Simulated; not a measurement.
# Molecular dynamics of BNH₆ClO₂F (part 1 of 3)

System: BNH₆ClO₂F.
Method: UKS PBE0/STO-3G.

It belongs to a series of runs on one base structure; here: dynamics from the start. Figures and captions count atoms from 1; the log counts them from 0 in places.

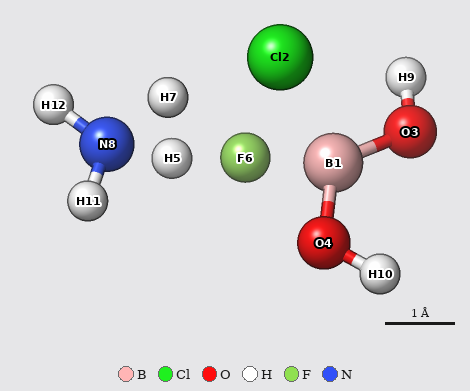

**Figure 1.** The input geometry (ball-and-stick view, seen at a tilt; atoms are numbered from 1 in the order of the input). Bond lengths as drawn: B–O 1.34 Å, H–N 1.01 Å and H–O 0.95 to 0.96 Å.

The input
```yaml
crystal:
  periodic: [false, false, false]
  atoms:
    - { symbol: B, position_ang: [-0.3102, -1.1713, -0.4099] }
    - { symbol: Cl, position_ang: [1.7382, -0.4466, -0.457] }
    - { symbol: O, position_ang: [-0.5017, -1.9697, -1.4663] }
    - { symbol: O, position_ang: [-0.5778, -1.4838, 0.8704] }
    - { symbol: H, position_ang: [-0.5405, 1.1905, 0.0411] }
    - { symbol: F, position_ang: [-1.0086, 0.3358, -0.6707] }
    - { symbol: H, position_ang: [1.2728, 1.0155, 0.3961] }
    - { symbol: "N", position_ang: [0.335, 1.8837, 0.7708] }
    - { symbol: H, position_ang: [-0.3767, -1.588, -2.3318] }
    - { symbol: H, position_ang: [-0.7739, -2.4054, 1.0293] }
    - { symbol: H, position_ang: [0.1869, 1.8232, 1.7639] }
    - { symbol: H, position_ang: [0.5566, 2.816, 0.4642] }
magnetization:
  spin_polarized: true
basis:
  gaussian: { orbitals: STO-3G }
hamiltonian:
  xc: pbe0
md:
  timestep: 0.5
  n_steps: 150
  ensemble: nve
  temperature: 300.0
  initial_velocities: maxwell_boltzmann
  seed: 892597
```

Machine: 1 thread of Arm Neoverse N1, 16 GiB of memory available, shared host.

Launched with:
```bash
dft run input.yaml --threads 1 --pin off --max-ram 2048MiB --backend cpu --events-out ev --progress --plain --runs-dir out
```

Output
```
Engine: dft, aarch64-unknown-linux-gnu
Functional definition: PBE0
  parameter a = 0.25
  parameter kappa = 0.804
  parameter beta = 0.06672455060314922
  exchange = (1 - a)*pbe_x(kappa = kappa, mu = beta*pi^2/3) + a*exact_x
  correlation = pbe_c(beta = beta)
582 factors; integrals over basis functions are off by at most 2.9e-5 eV
mean field evaluation 1: about -21325.3899 eV, gradient 1.7e1 eV
mean field evaluation 2: about -21326.2000 eV, gradient 1.5e1 eV
mean field evaluation 4: about -21327.3550 eV, gradient 3.2e-1 eV
mean field evaluation 8: about -21327.3336 eV, gradient 4.9e-3 eV
mean field -21327.33364226 eV, -783.7650551669 hartree, gradient 1.9e-5 eV, S^2 0.000000; 0 other end points of the search recorded, 0 dependent functions left out
the calculation of the forces begins
reference -21327.33366266 eV, -783.7650559168 hartree; 30, 30 occupied and 10, 10 virtual orbitals, 582 factors
md step     0: t =     0.00 fs  T =   300.0 K  F+E_penalty+E_count = -21327.33364226 eV  E_kin = 0.387780 eV  conserved = -21326.94586226 eV  (24 SCF iters)
these checks for a lower state are left out or cut short: starts, cluster_reference, orbital_swaps, neighbouring_geometries, increment
582 factors; integrals over basis functions are off by at most 2.9e-5 eV
mean field evaluation 16: about -21327.4292 eV, gradient 4.2e-3 eV
mean field -21327.40718807 eV, -783.7677579256 hartree, gradient 8.4e-6 eV, S^2 0.000000; 0 other end points of the search recorded, 0 dependent functions left out
the calculation of the forces begins
reference -21327.40720844 eV, -783.7677586742 hartree; 30, 30 occupied and 10, 10 virtual orbitals, 582 factors
md step     1: t =     0.50 fs  T =   356.2 K  F+E_penalty+E_count = -21327.40718807 eV  E_kin = 0.460387 eV  conserved = -21326.94680128 eV  (27 SCF iters)
[... from here on the SCF iterations and repeated set-up lines of each step are left out, up to the last step ...]
md step     2: t =     1.00 fs  T =   464.4 K  F+E_penalty+E_count = -21327.54948421 eV  E_kin = 0.600317 eV  conserved = -21326.94916752 eV  (26 SCF iters)
md step     3: t =     1.50 fs  T =   596.6 K  F+E_penalty+E_count = -21327.72298699 eV  E_kin = 0.771114 eV  conserved = -21326.95187348 eV  (26 SCF iters)
md step     4: t =     2.00 fs  T =   720.3 K  F+E_penalty+E_count = -21327.88475983 eV  E_kin = 0.931006 eV  conserved = -21326.95375423 eV  (26 SCF iters)
md step     5: t =     2.50 fs  T =   812.3 K  F+E_penalty+E_count = -21328.00442730 eV  E_kin = 1.049989 eV  conserved = -21326.95443878 eV  (26 SCF iters)
md step     6: t =     3.00 fs  T =   863.7 K  F+E_penalty+E_count = -21328.07080409 eV  E_kin = 1.116403 eV  conserved = -21326.95440154 eV  (26 SCF iters)
md step     7: t =     3.50 fs  T =   875.6 K  F+E_penalty+E_count = -21328.08605314 eV  E_kin = 1.131801 eV  conserved = -21326.95425257 eV  (26 SCF iters)
md step     8: t =     4.00 fs  T =   853.7 K  F+E_penalty+E_count = -21328.05743393 eV  E_kin = 1.103511 eV  conserved = -21326.95392318 eV  (26 SCF iters)
md step     9: t =     4.50 fs  T =   809.0 K  F+E_penalty+E_count = -21327.99823039 eV  E_kin = 1.045769 eV  conserved = -21326.95246168 eV  (26 SCF iters)
md step    10: t =     5.00 fs  T =   766.2 K  F+E_penalty+E_count = -21327.93970863 eV  E_kin = 0.990450 eV  conserved = -21326.94925870 eV  (26 SCF iters)
md step    11: t =     5.50 fs  T =   765.2 K  F+E_penalty+E_count = -21327.93545119 eV  E_kin = 0.989140 eV  conserved = -21326.94631162 eV  (26 SCF iters)
md step    12: t =     6.00 fs  T =   837.0 K  F+E_penalty+E_count = -21328.02938049 eV  E_kin = 1.081889 eV  conserved = -21326.94749138 eV  (26 SCF iters)
md step    13: t =     6.50 fs  T =   966.9 K  F+E_penalty+E_count = -21328.20288575 eV  E_kin = 1.249771 eV  conserved = -21326.95311469 eV  (26 SCF iters)
md step    14: t =     7.00 fs  T =  1094.0 K  F+E_penalty+E_count = -21328.37260010 eV  E_kin = 1.414070 eV  conserved = -21326.95853011 eV  (26 SCF iters)
md step    15: t =     7.50 fs  T =  1157.0 K  F+E_penalty+E_count = -21328.45541742 eV  E_kin = 1.495501 eV  conserved = -21326.95991642 eV  (26 SCF iters)
md step    16: t =     8.00 fs  T =  1135.4 K  F+E_penalty+E_count = -21328.42509403 eV  E_kin = 1.467589 eV  conserved = -21326.95750503 eV  (25 SCF iters)
md step    17: t =     8.50 fs  T =  1051.4 K  F+E_penalty+E_count = -21328.31272457 eV  E_kin = 1.359052 eV  conserved = -21326.95367272 eV  (26 SCF iters)
md step    18: t =     9.00 fs  T =   945.5 K  F+E_penalty+E_count = -21328.17286505 eV  E_kin = 1.222130 eV  conserved = -21326.95073543 eV  (24 SCF iters)
md step    19: t =     9.50 fs  T =   849.8 K  F+E_penalty+E_count = -21328.04832142 eV  E_kin = 1.098496 eV  conserved = -21326.94982556 eV  (26 SCF iters)
md step    20: t =    10.00 fs  T =   775.3 K  F+E_penalty+E_count = -21327.95254707 eV  E_kin = 1.002116 eV  conserved = -21326.95043135 eV  (26 SCF iters)
md step    21: t =    10.50 fs  T =   715.8 K  F+E_penalty+E_count = -21327.87639529 eV  E_kin = 0.925278 eV  conserved = -21326.95111702 eV  (26 SCF iters)
md step    22: t =    11.00 fs  T =   663.7 K  F+E_penalty+E_count = -21327.80879889 eV  E_kin = 0.857904 eV  conserved = -21326.95089475 eV  (28 SCF iters)
md step    23: t =    11.50 fs  T =   620.4 K  F+E_penalty+E_count = -21327.75174591 eV  E_kin = 0.801906 eV  conserved = -21326.94984027 eV  (28 SCF iters)
md step    24: t =    12.00 fs  T =   596.7 K  F+E_penalty+E_count = -21327.71994820 eV  E_kin = 0.771246 eV  conserved = -21326.94870199 eV  (28 SCF iters)
md step    25: t =    12.50 fs  T =   604.8 K  F+E_penalty+E_count = -21327.73001906 eV  E_kin = 0.781736 eV  conserved = -21326.94828328 eV  (28 SCF iters)
md step    26: t =    13.00 fs  T =   649.2 K  F+E_penalty+E_count = -21327.78828098 eV  E_kin = 0.839200 eV  conserved = -21326.94908053 eV  (27 SCF iters)
md step    27: t =    13.50 fs  T =   721.1 K  F+E_penalty+E_count = -21327.88317671 eV  E_kin = 0.932044 eV  conserved = -21326.95113246 eV  (27 SCF iters)
md step    28: t =    14.00 fs  T =   797.7 K  F+E_penalty+E_count = -21327.98506441 eV  E_kin = 1.031169 eV  conserved = -21326.95389516 eV  (26 SCF iters)
md step    29: t =    14.50 fs  T =   850.2 K  F+E_penalty+E_count = -21328.05513544 eV  E_kin = 1.098934 eV  conserved = -21326.95620133 eV  (26 SCF iters)
md step    30: t =    15.00 fs  T =   856.2 K  F+E_penalty+E_count = -21328.06337933 eV  E_kin = 1.106771 eV  conserved = -21326.95660808 eV  (26 SCF iters)
md step    31: t =    15.50 fs  T =   816.2 K  F+E_penalty+E_count = -21328.00941094 eV  E_kin = 1.054993 eV  conserved = -21326.95441783 eV  (25 SCF iters)
md step    32: t =    16.00 fs  T =   758.4 K  F+E_penalty+E_count = -21327.93101881 eV  E_kin = 0.980247 eV  conserved = -21326.95077218 eV  (26 SCF iters)
md step    33: t =    16.50 fs  T =   725.6 K  F+E_penalty+E_count = -21327.88612690 eV  E_kin = 0.937961 eV  conserved = -21326.94816628 eV  (26 SCF iters)
md step    34: t =    17.00 fs  T =   749.2 K  F+E_penalty+E_count = -21327.91653295 eV  E_kin = 0.968395 eV  conserved = -21326.94813788 eV  (26 SCF iters)
md step    35: t =    17.50 fs  T =   831.6 K  F+E_penalty+E_count = -21328.02502868 eV  E_kin = 1.074918 eV  conserved = -21326.95011073 eV  (26 SCF iters)
md step    36: t =    18.00 fs  T =   950.5 K  F+E_penalty+E_count = -21328.18153431 eV  E_kin = 1.228591 eV  conserved = -21326.95294378 eV  (26 SCF iters)
md step    37: t =    18.50 fs  T =  1070.0 K  F+E_penalty+E_count = -21328.33922162 eV  E_kin = 1.383140 eV  conserved = -21326.95608174 eV  (24 SCF iters)
md step    38: t =    19.00 fs  T =  1150.1 K  F+E_penalty+E_count = -21328.44537127 eV  E_kin = 1.486644 eV  conserved = -21326.95872701 eV  (26 SCF iters)
md step    39: t =    19.50 fs  T =  1157.5 K  F+E_penalty+E_count = -21328.45569330 eV  E_kin = 1.496158 eV  conserved = -21326.95953506 eV  (26 SCF iters)
md step    40: t =    20.00 fs  T =  1080.9 K  F+E_penalty+E_count = -21328.35487697 eV  E_kin = 1.397123 eV  conserved = -21326.95775438 eV  (26 SCF iters)
md step    41: t =    20.50 fs  T =   939.1 K  F+E_penalty+E_count = -21328.16789606 eV  E_kin = 1.213919 eV  conserved = -21326.95397716 eV  (26 SCF iters)
md step    42: t =    21.00 fs  T =   774.9 K  F+E_penalty+E_count = -21327.95132245 eV  E_kin = 1.001625 eV  conserved = -21326.94969718 eV  (27 SCF iters)
md step    43: t =    21.50 fs  T =   637.5 K  F+E_penalty+E_count = -21327.77052839 eV  E_kin = 0.824058 eV  conserved = -21326.94647014 eV  (27 SCF iters)
md step    44: t =    22.00 fs  T =   564.8 K  F+E_penalty+E_count = -21327.67539779 eV  E_kin = 0.730088 eV  conserved = -21326.94531005 eV  (27 SCF iters)
md step    45: t =    22.50 fs  T =   570.8 K  F+E_penalty+E_count = -21327.68425937 eV  E_kin = 0.737853 eV  conserved = -21326.94640596 eV  (27 SCF iters)
md step    46: t =    23.00 fs  T =   643.3 K  F+E_penalty+E_count = -21327.78065192 eV  E_kin = 0.831490 eV  conserved = -21326.94916231 eV  (27 SCF iters)
md step    47: t =    23.50 fs  T =   750.3 K  F+E_penalty+E_count = -21327.92239709 eV  E_kin = 0.969869 eV  conserved = -21326.95252845 eV  (26 SCF iters)
md step    48: t =    24.00 fs  T =   852.9 K  F+E_penalty+E_count = -21328.05792878 eV  E_kin = 1.102437 eV  conserved = -21326.95549224 eV  (26 SCF iters)
md step    49: t =    24.50 fs  T =   916.6 K  F+E_penalty+E_count = -21328.14229474 eV  E_kin = 1.184823 eV  conserved = -21326.95747147 eV  (26 SCF iters)
md step    50: t =    25.00 fs  T =   919.7 K  F+E_penalty+E_count = -21328.14698940 eV  E_kin = 1.188810 eV  conserved = -21326.95817896 eV  (25 SCF iters)
md step    51: t =    25.50 fs  T =   857.4 K  F+E_penalty+E_count = -21328.06533318 eV  E_kin = 1.108241 eV  conserved = -21326.95709182 eV  (26 SCF iters)
md step    52: t =    26.00 fs  T =   747.3 K  F+E_penalty+E_count = -21327.91974450 eV  E_kin = 0.965964 eV  conserved = -21326.95378037 eV  (26 SCF iters)
md step    53: t =    26.50 fs  T =   631.4 K  F+E_penalty+E_count = -21327.76548500 eV  E_kin = 0.816209 eV  conserved = -21326.94927582 eV  (26 SCF iters)
md step    54: t =    27.00 fs  T =   562.5 K  F+E_penalty+E_count = -21327.67327535 eV  E_kin = 0.727120 eV  conserved = -21326.94615518 eV  (25 SCF iters)
md step    55: t =    27.50 fs  T =   576.0 K  F+E_penalty+E_count = -21327.69098455 eV  E_kin = 0.744485 eV  conserved = -21326.94649993 eV  (26 SCF iters)
md step    56: t =    28.00 fs  T =   667.5 K  F+E_penalty+E_count = -21327.81290075 eV  E_kin = 0.862761 eV  conserved = -21326.95013937 eV  (25 SCF iters)
md step    57: t =    28.50 fs  T =   794.5 K  F+E_penalty+E_count = -21327.98192420 eV  E_kin = 1.026975 eV  conserved = -21326.95494966 eV  (26 SCF iters)
md step    58: t =    29.00 fs  T =   899.6 K  F+E_penalty+E_count = -21328.12139805 eV  E_kin = 1.162877 eV  conserved = -21326.95852084 eV  (26 SCF iters)
md step    59: t =    29.50 fs  T =   938.5 K  F+E_penalty+E_count = -21328.17261036 eV  E_kin = 1.213078 eV  conserved = -21326.95953264 eV  (26 SCF iters)
md step    60: t =    30.00 fs  T =   896.5 K  F+E_penalty+E_count = -21328.11675792 eV  E_kin = 1.158804 eV  conserved = -21326.95795404 eV  (26 SCF iters)
md step    61: t =    30.50 fs  T =   791.1 K  F+E_penalty+E_count = -21327.97703969 eV  E_kin = 1.022582 eV  conserved = -21326.95445798 eV  (26 SCF iters)
md step    62: t =    31.00 fs  T =   663.5 K  F+E_penalty+E_count = -21327.80789692 eV  E_kin = 0.857684 eV  conserved = -21326.95021280 eV  (26 SCF iters)
md step    63: t =    31.50 fs  T =   563.4 K  F+E_penalty+E_count = -21327.67526214 eV  E_kin = 0.728282 eV  conserved = -21326.94697966 eV  (26 SCF iters)
md step    64: t =    32.00 fs  T =   528.2 K  F+E_penalty+E_count = -21327.62904278 eV  E_kin = 0.682743 eV  conserved = -21326.94629930 eV  (26 SCF iters)
md step    65: t =    32.50 fs  T =   566.7 K  F+E_penalty+E_count = -21327.68058566 eV  E_kin = 0.732537 eV  conserved = -21326.94804829 eV  (26 SCF iters)
md step    66: t =    33.00 fs  T =   660.1 K  F+E_penalty+E_count = -21327.80392016 eV  E_kin = 0.853262 eV  conserved = -21326.95065774 eV  (26 SCF iters)
md step    67: t =    33.50 fs  T =   777.2 K  F+E_penalty+E_count = -21327.95745290 eV  E_kin = 1.004552 eV  conserved = -21326.95290139 eV  (25 SCF iters)
md step    68: t =    34.00 fs  T =   888.0 K  F+E_penalty+E_count = -21328.10251227 eV  E_kin = 1.147857 eV  conserved = -21326.95465518 eV  (25 SCF iters)
md step    69: t =    34.50 fs  T =   968.1 K  F+E_penalty+E_count = -21328.20749384 eV  E_kin = 1.251324 eV  conserved = -21326.95616960 eV  (25 SCF iters)
md step    70: t =    35.00 fs  T =   997.5 K  F+E_penalty+E_count = -21328.24654782 eV  E_kin = 1.289391 eV  conserved = -21326.95715650 eV  (26 SCF iters)
md step    71: t =    35.50 fs  T =   965.9 K  F+E_penalty+E_count = -21328.20519246 eV  E_kin = 1.248559 eV  conserved = -21326.95663321 eV  (26 SCF iters)
md step    72: t =    36.00 fs  T =   882.0 K  F+E_penalty+E_count = -21328.09406652 eV  E_kin = 1.140045 eV  conserved = -21326.95402193 eV  (25 SCF iters)
md step    73: t =    36.50 fs  T =   777.5 K  F+E_penalty+E_count = -21327.95529405 eV  E_kin = 1.004947 eV  conserved = -21326.95034663 eV  (26 SCF iters)
md step    74: t =    37.00 fs  T =   695.0 K  F+E_penalty+E_count = -21327.84603168 eV  E_kin = 0.898386 eV  conserved = -21326.94764589 eV  (27 SCF iters)
md step    75: t =    37.50 fs  T =   666.0 K  F+E_penalty+E_count = -21327.80809415 eV  E_kin = 0.860868 eV  conserved = -21326.94722574 eV  (27 SCF iters)
md step    76: t =    38.00 fs  T =   695.7 K  F+E_penalty+E_count = -21327.84816914 eV  E_kin = 0.899256 eV  conserved = -21326.94891273 eV  (24 SCF iters)
md step    77: t =    38.50 fs  T =   764.7 K  F+E_penalty+E_count = -21327.93998085 eV  E_kin = 0.988427 eV  conserved = -21326.95155357 eV  (27 SCF iters)
md step    78: t =    39.00 fs  T =   841.3 K  F+E_penalty+E_count = -21328.04134707 eV  E_kin = 1.087442 eV  conserved = -21326.95390479 eV  (27 SCF iters)
md step    79: t =    39.50 fs  T =   895.9 K  F+E_penalty+E_count = -21328.11329156 eV  E_kin = 1.158071 eV  conserved = -21326.95522087 eV  (26 SCF iters)
md step    80: t =    40.00 fs  T =   910.3 K  F+E_penalty+E_count = -21328.13206340 eV  E_kin = 1.176676 eV  conserved = -21326.95538786 eV  (26 SCF iters)
md step    81: t =    40.50 fs  T =   879.9 K  F+E_penalty+E_count = -21328.09198536 eV  E_kin = 1.137391 eV  conserved = -21326.95459400 eV  (26 SCF iters)
md step    82: t =    41.00 fs  T =   812.4 K  F+E_penalty+E_count = -21328.00321448 eV  E_kin = 1.050137 eV  conserved = -21326.95307709 eV  (26 SCF iters)
md step    83: t =    41.50 fs  T =   724.8 K  F+E_penalty+E_count = -21327.88806273 eV  E_kin = 0.936904 eV  conserved = -21326.95115878 eV  (26 SCF iters)
md step    84: t =    42.00 fs  T =   639.1 K  F+E_penalty+E_count = -21327.77547360 eV  E_kin = 0.826075 eV  conserved = -21326.94939875 eV  (26 SCF iters)
md step    85: t =    42.50 fs  T =   575.3 K  F+E_penalty+E_count = -21327.69203889 eV  E_kin = 0.743584 eV  conserved = -21326.94845452 eV  (27 SCF iters)
md step    86: t =    43.00 fs  T =   544.0 K  F+E_penalty+E_count = -21327.65191521 eV  E_kin = 0.703213 eV  conserved = -21326.94870230 eV  (27 SCF iters)
md step    87: t =    43.50 fs  T =   542.5 K  F+E_penalty+E_count = -21327.65122036 eV  E_kin = 0.701273 eV  conserved = -21326.94994780 eV  (27 SCF iters)
md step    88: t =    44.00 fs  T =   557.0 K  F+E_penalty+E_count = -21327.67132848 eV  E_kin = 0.719995 eV  conserved = -21326.95133302 eV  (27 SCF iters)
md step    89: t =    44.50 fs  T =   572.6 K  F+E_penalty+E_count = -21327.69192488 eV  E_kin = 0.740182 eV  conserved = -21326.95174330 eV  (28 SCF iters)
md step    90: t =    45.00 fs  T =   585.1 K  F+E_penalty+E_count = -21327.70706863 eV  E_kin = 0.756246 eV  conserved = -21326.95082258 eV  (27 SCF iters)
```

Timing: the PBE0/STO-3G dynamics run behind this (12 atoms in its input) took 17 min (wall time) on one thread of Arm Neoverse N1. The machine was shared with other jobs. The program was a development build.
